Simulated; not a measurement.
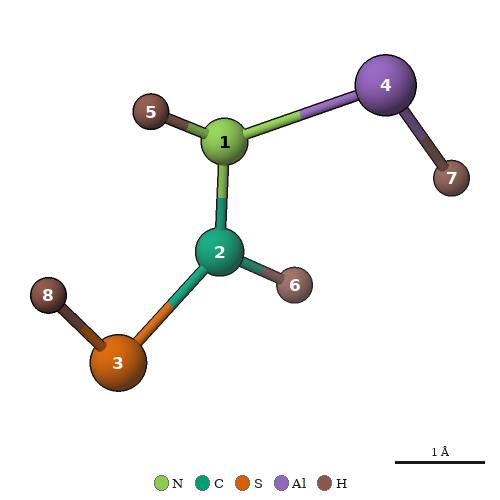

Numbered structure. The computed structure is the end point of a PBE-D4/def2-SVP optimisation. No frequency run is at hand to confirm it as a minimum.

What are the angles C2–N1–Al4, C2–N1–H5, Al4–N1–H5, N1–C2–S3, N1–C2–H6, S3–C2–H6, C2–S3–H8, N1–Al4–H7?

```
    angle  degrees
C2–N1–Al4    115.8
 C2–N1–H5    115.2
Al4–N1–H5    117.3
 N1–C2–S3    129.5
 N1–C2–H6    117.2
 S3–C2–H6    112.9
 C2–S3–H8     96.9
N1–Al4–H7     89.3
```

Cost: the run behind this (8 atoms in its input) took 47 s of wall time on 2 threads of Arm Neoverse V2. The host was shared, so the time is rough. The program was a development build.
